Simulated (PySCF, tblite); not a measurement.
# C₂H₆BFO₂: bond homolysis

Aim: compute the bond homolysis of C₂H₆BFO₂ (`COB(F)OC`).

Computed with tblite 0.8.0 and PySCF 2.14.0 and routines of our own; the level stands in each step. Atoms count from 0.

### 1 The system as given

12 atoms, charge 0, multiplicity 1; geometry from: start built from the parent or by distance geometry.

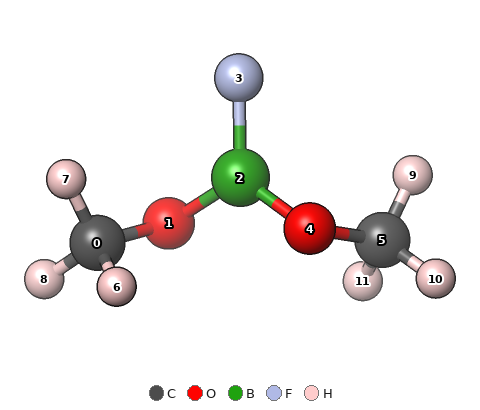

The starting geometry (carbon dark grey, oxygen red, boron green, fluorine light blue, hydrogen pink).

### 2 Relaxing the molecule with GFN2-xTB

What the job is given:

```
{"job": {"kind": "relax", "xc": "GFN2-xTB", "basis": "xTB"}, "charge": 0, "multiplicity": 1}
C     -2.070600    -0.313100     0.363800
O     -1.045800    -0.565800    -0.550100
B     -0.052700     0.528400    -0.456800
F     -0.221800     1.690200    -1.357100
O      1.043300     0.483200     0.510100
C      2.133500    -0.135400    -0.134500
H     -1.725400    -0.247100     1.411600
H     -2.626000     0.631000     0.097000
H     -2.803700    -1.151200     0.314700
H      2.488200     0.444200    -1.004300
H      2.977600    -0.172400     0.591300
H      1.905800    -1.193300    -0.411100
```

Command:

```bash
> OMP_NUM_THREADS=1 python redox_run.py task.json out
```

One launch serves the whole session: the jobs run in the order shown.

What it wrote:

```text
step      E/eV     max force
  0    -584.90207    3.660
  1    -585.40664    2.652
  2    -585.66071    1.683
  3    -585.71930    0.640
  4    -585.74062    0.347
  5    -585.76442    0.516
  6    -585.78102    0.460
  7    -585.80410    0.311
  8    -585.81799    0.284
  9    -585.83512    0.295
 10    -585.85747    0.503
 11    -585.88793    0.668
 12    -585.92252    0.650
 13    -585.95682    0.425
 14    -585.98050    0.381
 15    -585.99364    0.297
 16    -586.00162    0.204
 17    -586.00570    0.190
 18    -586.00785    0.152
 19    -586.00943    0.125
 20    -586.01220    0.161
 21    -586.01879    0.246
 22    -586.03136    0.465
 23    -586.05111    0.661
 24    -586.10514    1.215
 25    -586.18661    0.642
 26    -586.24897    0.898
 27    -586.29558    0.765
 28    -586.33077    0.559
 29    -586.35371    0.413
 30    -586.33499    1.026
 31    -586.37918    0.283
 32    -586.38519    0.215
 33    -586.39885    0.246
 34    -586.40646    0.287
 35    -586.42449    0.339
 36    -586.45266    0.514
 37    -586.49245    0.638
 38    -586.54337    0.641
 39    -586.59696    0.582
 40    -586.63687    0.599
 41    -586.67987    0.703
 42    -586.72774    0.679
 43    -586.76143    0.504
 44    -586.77979    0.340
 45    -586.78943    0.209
 46    -586.79801    0.147
 47    -586.80128    0.152
 48    -586.80423    0.223
 49    -586.80765    0.195
 50    -586.81217    0.182
 51    -586.81424    0.107
 52    -586.81518    0.061
 53    -586.81571    0.045
 54    -586.81600    0.046
 55    -586.81617    0.037
 56    -586.81627    0.023
 57    -586.81631    0.014
 58    -586.81633    0.013
 59    -586.81635    0.014
 60    -586.81638    0.018
 61    -586.81642    0.022
 62    -586.81646    0.021
 63    -586.81651    0.018
 64    -586.81657    0.019
 65    -586.81664    0.021
 66    -586.81671    0.016
 67    -586.81674    0.010
```

The steps of the relaxation: (not every step is listed)

```csv
step,energy from step 0 (eV),largest force (eV/Å)
0,0.0000,3.6599
1,-0.5046,2.6515
2,-0.7586,1.6827
3,-0.8172,0.6396
4,-0.8386,0.3467
5,-0.8623,0.5164
6,-0.8790,0.4600
7,-0.9020,0.3107
8,-0.9159,0.2840
13,-1.0548,0.4252
18,-1.1058,0.1520
23,-1.1490,0.6608
28,-1.4287,0.5588
33,-1.4968,0.2460
38,-1.6413,0.6411
43,-1.8594,0.5040
48,-1.9022,0.2231
53,-1.9136,0.0450
58,-1.9143,0.0134
62,-1.9144,0.0213
63,-1.9144,0.0185
64,-1.9145,0.0189
65,-1.9146,0.0206
66,-1.9146,0.0164
67,-1.9147,0.0097
```

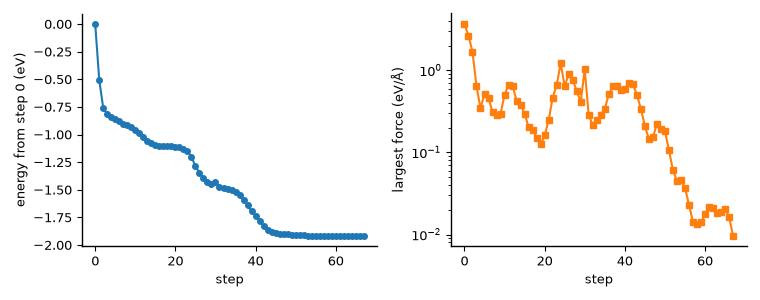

Energy and largest force along the relaxation.

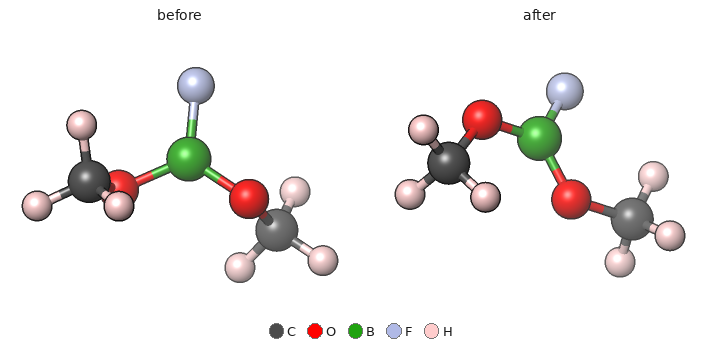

Before and after, at one scale.

Close pairs (by a distance rule), those that changed most:

```csv
bond,before (Å),after (Å),change (Å)
O1–B2,1.481,1.338,-0.142
B2–F3,1.479,1.344,-0.136
B2–O4,1.462,1.344,-0.118
C0–H7,1.127,1.090,-0.037
C5–H11,1.117,1.092,-0.025
C5–H10,1.114,1.091,-0.023
C0–H8,1.115,1.092,-0.022
C0–O1,1.396,1.413,+0.017
```

The next job starts from the end point, and lists it.

### 3 Infrared spectrum with GFN2-xTB

What the job is given:

```
{"job": {"kind": "ir", "xc": "GFN2-xTB", "basis": "xTB"}, "charge": 0, "multiplicity": 1}
C     -2.113972    -0.187676     0.485557
O     -1.457225     0.544628    -0.529504
B     -0.130280     0.519837    -0.701682
F      0.339127     1.267690    -1.714819
O      0.708942    -0.183037     0.078906
C      2.113522    -0.200548    -0.090379
H     -1.473079    -0.308741     1.359912
H     -3.015025     0.364681     0.752131
H     -2.389361    -1.173038     0.103636
H      2.433989     0.516297    -0.847530
H      2.572106     0.044938     0.868850
H      2.413654    -1.206402    -0.390413
```

What it wrote:

```text
mode    cm-1     km/mol
  1      -4.2      0.29
  2      60.2      0.10
  3     142.7      5.26
  4     156.5      5.58
  5     191.0      0.09
  6     250.9      6.06
  7     433.1     15.49
  8     517.4      6.97
  9     548.9    127.13
 10     749.8      3.72
 11    1033.5     69.05
 12    1096.2     37.42
 13    1128.9      7.04
 14    1132.3      2.30
 15    1142.2     22.53
 16    1149.7     23.61
 17    1259.6    405.23
 18    1332.6    682.06
 19    1402.3     28.21
 20    1418.0    135.96
 21    1460.2      6.12
 22    1464.7      6.18
 23    1468.9      5.93
 24    1470.4     16.13
 25    2961.6     25.37
 26    2969.6     27.34
 27    2979.9     29.52
 28    2980.5     15.31
 29    2985.1     23.38
 30    2994.1     16.28
ZPE 232.583  H(298)-E 255.822  G(298)-E 146.302 kJ/mol  S 367.33 J/(mol K)
```

The strongest bands and the atoms that carry them (share of the mass-weighted mode):

```csv
cm⁻¹,km/mol,atoms
549,127.1,B2 81 %
1034,69.0,"C0 21 %, C5 21 %, O1 18 %, B2 15 %"
1096,37.4,"O1 20 %, C0 19 %, O4 16 %, B2 15 %"
1260,405.2,"B2 54 %, O4 20 %"
1333,682.1,"B2 49 %, O1 18 %"
1402,28.2,"H6 17 %, H7 17 %, H9 14 %, H8 13 %"
1418,136.0,"H9 17 %, H11 14 %, H10 14 %, B2 11 %"
2980,29.5,"H10 77 %, H11 13 %"
```

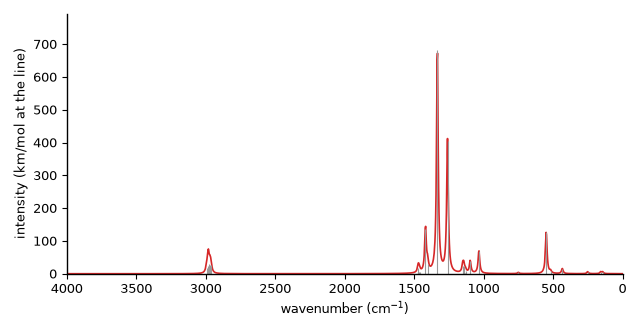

The infrared spectrum from these modes, unscaled. Lines are broadened to a width of 14 cm⁻¹ (Lorentzian).

### 4 Geometry optimisation at PBE0-D3(BJ)/def2-SVP

The job, as its differences from that of step 3:

```diff
@@ -1,2 +1,2 @@
-{"job": {"kind": "ir", "xc": "GFN2-xTB", "basis": "xTB"}, "charge": 0, "multiplicity": 1}
+{"job": {"xc": "PBE0", "basis": "def2-SVP", "d3": "d3bj", "grid": 1, "kind": "geom"}, "charge": 0, "multiplicity": 1}
 C     -2.113972    -0.187676     0.485557
```

What it wrote:

```text
step   0  E = -354.46323325  max force = 0.014939
step   1  E = -354.46420002  max force = 0.004676
step   2  E = -354.46434901  max force = 0.001139
step   3  E = -354.46436837  max force = 0.000446
step   4  E = -354.46437452  max force = 0.000969
step   5  E = -354.46439268  max force = 0.000844
step   6  E = -354.46442961  max force = 0.000504
step   7  E = -354.46444691  max force = 0.000384
step   8  E = -354.46444641  max force = 0.000087
optimisation converged
```

It took 33 s on 1 thread of Arm Neoverse V2, shared host.

Step by step:

```csv
step,energy from step 0 (eV),largest force component (eV/Å)
0,0.0000,0.7682
1,-0.0263,0.2404
2,-0.0304,0.0586
3,-0.0309,0.0229
4,-0.0311,0.0498
5,-0.0315,0.0434
6,-0.0326,0.0259
7,-0.0330,0.0197
8,-0.0330,0.0045
```

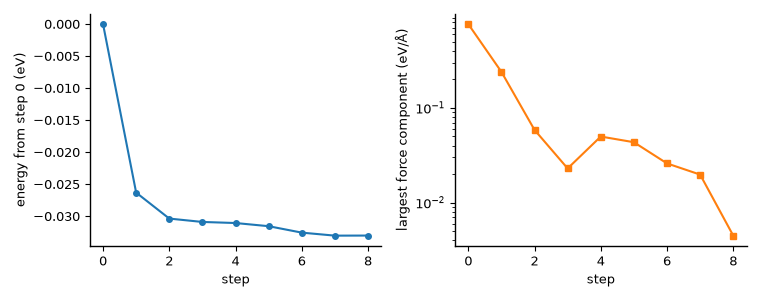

Energy and largest force along the relaxation.

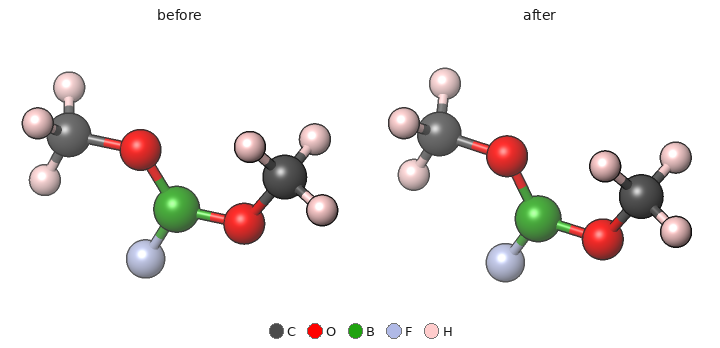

Before and after, at one scale.

Distances of close pairs at the start and the end, largest changes first:

```csv
bond,before (Å),after (Å),change (Å)
C0–H8,1.092,1.103,+0.011
C0–H6,1.091,1.101,+0.010
B2–F3,1.344,1.334,-0.010
O4–C5,1.415,1.405,-0.010
C5–H9,1.091,1.101,+0.010
C5–H10,1.091,1.101,+0.010
C5–H11,1.092,1.101,+0.010
C0–H7,1.090,1.100,+0.010
```

The end geometry stands in the next job.

```csv
at the end point,value
point group (found at 0.08 Å tolerance),C1
"rotational constants (GHz, main isotopes)","5.826, 2.676, 1.878"
dipole moment (D),2.12
```

### 5 Single point (C2H6BFO2): M06-2X/def2-TZVP

Geometry: PBE0-D3(BJ)/def2-SVP.

What the job is given:

```
{"job": {"kind": "sp", "xc": "M06-2X", "basis": "def2-TZVP", "grid": 3}, "charge": 0, "multiplicity": 1}
C     -2.068731     0.068700     0.550898
O     -1.418908     0.698728    -0.522688
B     -0.101935     0.527364    -0.746773
F      0.434877     1.162136    -1.789819
O      0.657385    -0.253355     0.054691
C      2.036860    -0.434513    -0.140522
H     -1.404723    -0.048707     1.421443
H     -2.936693     0.679416     0.838299
H     -2.431251    -0.930062     0.255934
H      2.420351     0.182612    -0.967215
H      2.574260    -0.167227     0.782449
H      2.243004    -1.493194    -0.363740
```

What it wrote:

```text
coarse grid: 46032 points
cycle   1  E = -355.0231004788  dE =  8.768e-01  |g| = 7.710e-01  |ddm| = 2.456e+00
cycle   2  E = -355.0133752514  dE =  9.725e-03  |g| = 8.588e-01  |ddm| = 7.984e-01
cycle   3  E = -355.1263739646  dE = -1.130e-01  |g| = 4.609e-02  |ddm| = 3.948e-01
cycle   4  E = -355.1266624424  dE = -2.885e-04  |g| = 2.962e-02  |ddm| = 3.753e-02
cycle   5  E = -355.1267857756  dE = -1.233e-04  |g| = 7.149e-03  |ddm| = 1.645e-02
cycle   6  E = -355.1267939258  dE = -8.150e-06  |g| = 8.311e-04  |ddm| = 4.803e-03
final grid: 143560 points
cycle   7  E = -355.1273744294  dE = -7.134e-06  |g| = 1.395e-03  |ddm| = 1.192e-02
cycle   8  E = -355.1273744760  dE = -4.660e-08  |g| = 1.411e-03  |ddm| = 1.471e-03
cycle   9  E = -355.1273747515  dE = -2.755e-07  |g| = 1.539e-04  |ddm| = 6.238e-04
cycle  10  E = -355.1273747555  dE = -4.038e-09  |g| = 9.052e-05  |ddm| = 1.426e-04
converged SCF energy = -355.1273747555
```

Wall time 17 s (1 thread of Arm Neoverse V2, shared host); peak memory 0.89 GiB.

### 6 Optimising the geometry with GFN2-xTB

This step treats C2H5BFO2 radical, labelled `[CH2]OB(F)OC` (the label fixes atoms and charge, not where charge and spin sit).

What the job is given:

```
{"job": {"kind": "relax", "xc": "GFN2-xTB", "basis": "xTB"}, "charge": 0, "multiplicity": 2}
C     -2.052500     0.062600     0.545600
O     -1.429600     0.707400    -0.545700
B     -0.084500     0.519800    -0.743600
F      0.432400     1.176800    -1.810400
O      0.654200    -0.257200     0.066000
C      2.025900    -0.436200    -0.149300
H     -2.936300     0.685200     0.827300
H     -2.419800    -0.921000     0.261000
H      2.429400     0.175800    -0.968400
H      2.564900    -0.169900     0.787800
H      2.236100    -1.497200    -0.370600
```

What it wrote:

```text
step      E/eV     max force
  0    -570.31754    2.793
  1    -570.48556    1.624
  2    -570.57206    0.766
  3    -570.61182    0.508
  4    -570.65078    0.345
  5    -570.66093    0.248
  6    -570.66534    0.208
  7    -570.66970    0.206
  8    -570.67420    0.205
  9    -570.67931    0.229
 10    -570.68342    0.156
 11    -570.68606    0.133
 12    -570.68845    0.161
 13    -570.69200    0.226
 14    -570.69679    0.281
 15    -570.70274    0.304
 16    -570.69978    0.807
 17    -570.71439    0.313
 18    -570.72114    0.315
 19    -570.75129    0.487
 20    -570.76037    0.281
 21    -570.76698    0.259
 22    -570.77168    0.192
 23    -570.77399    0.172
 24    -570.77853    0.148
 25    -570.78142    0.182
 26    -570.78514    0.196
 27    -570.78696    0.195
 28    -570.78969    0.191
 29    -570.79160    0.142
 30    -570.79441    0.193
 31    -570.79685    0.125
 32    -570.79915    0.124
 33    -570.79976    0.069
 34    -570.80013    0.060
 35    -570.80038    0.049
 36    -570.80067    0.042
 37    -570.80107    0.055
 38    -570.80143    0.071
 39    -570.80172    0.065
 40    -570.80202    0.050
 41    -570.80241    0.068
 42    -570.80285    0.072
 43    -570.80325    0.061
 44    -570.80363    0.054
 45    -570.80406    0.063
 46    -570.80457    0.070
 47    -570.80501    0.055
 48    -570.80525    0.036
 49    -570.80535    0.020
 50    -570.80539    0.020
 51    -570.80542    0.016
 52    -570.80544    0.012
 53    -570.80545    0.011
 54    -570.80547    0.011
 55    -570.80548    0.012
 56    -570.80550    0.011
 57    -570.80552    0.013
 58    -570.80554    0.012
 59    -570.80556    0.013
 60    -570.80559    0.011
 61    -570.80561    0.009
```

Step by step: (not every step is listed)

```csv
step,energy from step 0 (eV),largest force (eV/Å)
0,0.0000,2.7925
1,-0.1680,1.6237
2,-0.2545,0.7665
3,-0.2943,0.5076
4,-0.3332,0.3451
5,-0.3434,0.2476
6,-0.3478,0.2085
7,-0.3522,0.2064
8,-0.3567,0.2049
12,-0.3709,0.1614
16,-0.3822,0.8067
20,-0.4428,0.2810
24,-0.4610,0.1481
28,-0.4721,0.1913
32,-0.4816,0.1244
36,-0.4831,0.0425
40,-0.4845,0.0495
44,-0.4861,0.0544
48,-0.4877,0.0355
52,-0.4879,0.0122
56,-0.4880,0.0114
57,-0.4880,0.0125
58,-0.4880,0.0122
59,-0.4880,0.0126
60,-0.4881,0.0112
61,-0.4881,0.0090
```

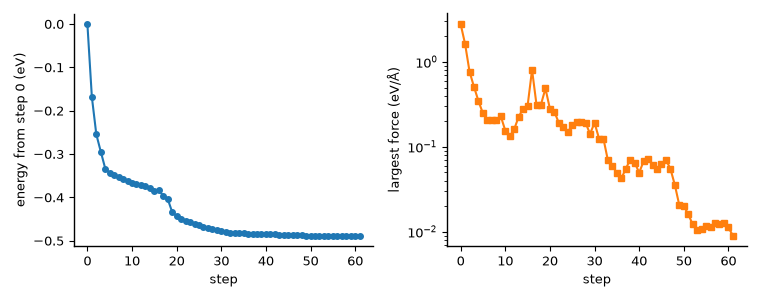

Energy and force, step by step.

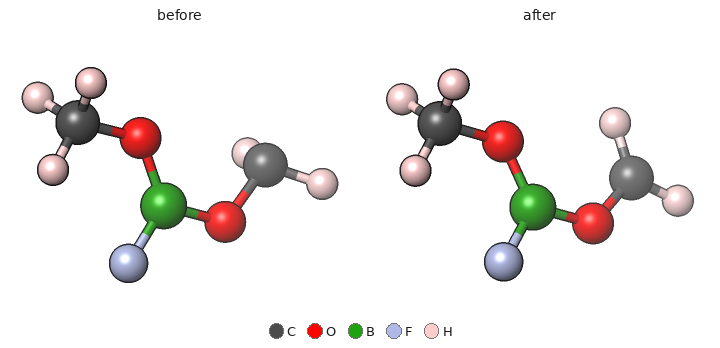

Before and after, at one scale.

Distances of close pairs at the start and the end, largest changes first:

```csv
bond,before (Å),after (Å),change (Å)
C0–O1,1.412,1.343,-0.069
C0–H6,1.117,1.071,-0.047
O1–B2,1.372,1.348,-0.024
C5–H9,1.113,1.092,-0.022
C0–H7,1.088,1.072,-0.016
O4–C5,1.400,1.414,+0.014
C5–H10,1.104,1.091,-0.013
B2–F3,1.355,1.345,-0.010
```

The end geometry stands in the next job.

### 7 Vibrational analysis with GFN2-xTB

What the job is given:

```
{"job": {"kind": "ir", "xc": "GFN2-xTB", "basis": "xTB"}, "charge": 0, "multiplicity": 2}
C     -2.204647     0.109601     0.344420
O     -1.420849     0.791195    -0.507284
B     -0.098408     0.604737    -0.692148
F      0.471772     1.410325    -1.605919
O      0.618969    -0.313823    -0.024773
C      2.005800    -0.523130    -0.204572
H     -3.236214     0.395855     0.351103
H     -1.793858    -0.668676     0.956982
H      2.398107     0.083184    -1.021809
H      2.517196    -0.261862     0.724043
H      2.162200    -1.581460    -0.420456
```

What it wrote:

```text
mode    cm-1     km/mol
  1      69.3      0.05
  2     139.6      1.96
  3     151.3      3.72
  4     162.4      3.14
  5     232.6     32.25
  6     244.4      7.06
  7     318.3     38.81
  8     431.2     12.08
  9     506.1      6.23
 10     530.8    105.04
 11     743.9      1.04
 12    1041.0     38.33
 13    1103.7     42.71
 14    1130.3      1.17
 15    1142.4     15.99
 16    1158.4    228.51
 17    1266.5    430.68
 18    1349.3     20.17
 19    1370.2    401.25
 20    1412.9     90.01
 21    1462.0      6.04
 22    1466.4     11.19
 23    2969.3     22.20
 24    2979.3     20.94
 25    2987.9     18.71
 26    3125.7     10.44
 27    3187.1     13.37
ZPE 195.483  H(298)-E 218.762  G(298)-E 110.774 kJ/mol  S 362.19 J/(mol K)
```

The strongest bands and the atoms that carry them (share of the mass-weighted mode):

```csv
cm⁻¹,km/mol,atoms
318,38.8,"H7 53 %, C0 20 %, O1 16 %"
531,105.0,B2 78 %
1041,38.3,"C5 25 %, O4 20 %, H6 18 %, B2 15 %"
1104,42.7,"H7 26 %, H6 20 %, O1 13 %, O4 13 %"
1158,228.5,"B2 39 %, C0 22 %, O1 15 %"
1266,430.7,"B2 48 %, O4 22 %"
1370,401.2,"O1 35 %, B2 33 %, C0 15 %"
1413,90.0,"H8 28 %, H9 24 %, H10 24 %"
```

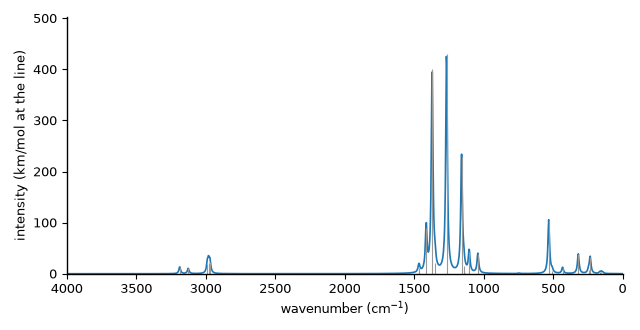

The infrared spectrum from these modes, unscaled. Lines are broadened to a width of 14 cm⁻¹ (Lorentzian).

### 8 Geometry optimisation at PBE0-D3(BJ)/def2-SVP

This step treats C₂H₅BFO₂ radical, labelled `[CH2]OB(F)OC` (the label fixes atoms and charge, not where charge and spin sit).

The job, as its differences from that of step 7:

```diff
@@ -1,2 +1,2 @@
-{"job": {"kind": "ir", "xc": "GFN2-xTB", "basis": "xTB"}, "charge": 0, "multiplicity": 2}
+{"job": {"xc": "PBE0", "basis": "def2-SVP", "d3": "d3bj", "grid": 1, "kind": "geom"}, "charge": 0, "multiplicity": 2}
 C     -2.204647     0.109601     0.344420
```

What it wrote:

```text
step   0  E = -353.80147612  max force = 0.013363
step   1  E = -353.80258271  max force = 0.007226
step   2  E = -353.80266369  max force = 0.004613
step   3  E = -353.80280295  max force = 0.003701
step   4  E = -353.80290805  max force = 0.001485
step   5  E = -353.80295167  max force = 0.002092
step   6  E = -353.80294300  max force = 0.001481
step   7  E = -353.80300555  max force = 0.000726
step   8  E = -353.80301625  max force = 0.000264
optimisation converged
```

It took 50 s on 1 thread of Arm Neoverse V2, shared host.

Step by step:

```csv
step,energy from step 0 (eV),largest force component (eV/Å)
0,0.0000,0.6872
1,-0.0301,0.3716
2,-0.0323,0.2372
3,-0.0361,0.1903
4,-0.0390,0.0764
5,-0.0402,0.1076
6,-0.0399,0.0762
7,-0.0416,0.0373
8,-0.0419,0.0136
```

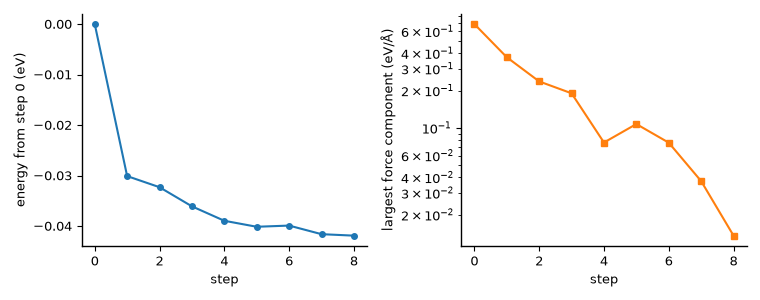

Energy and force, step by step.

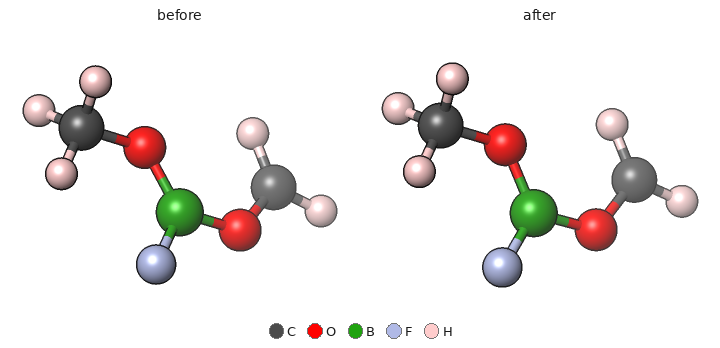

Before and after, at one scale.

Close pairs (by a distance rule), those that changed most:

```csv
bond,before (Å),after (Å),change (Å)
C0–H7,1.072,1.091,+0.018
C0–H6,1.071,1.088,+0.018
B2–F3,1.345,1.330,-0.015
O1–B2,1.348,1.360,+0.011
C5–H8,1.091,1.100,+0.010
C5–H10,1.091,1.101,+0.009
C5–H9,1.092,1.100,+0.009
O4–C5,1.414,1.407,-0.007
```

The end geometry stands in the next job.

```csv
at the end point,value
"rotational constants (GHz, main isotopes)","6.090, 2.755, 1.920"
dipole moment (D),2.01
⟨S²⟩,0.754
```

(Continued in part 2 of 3.)
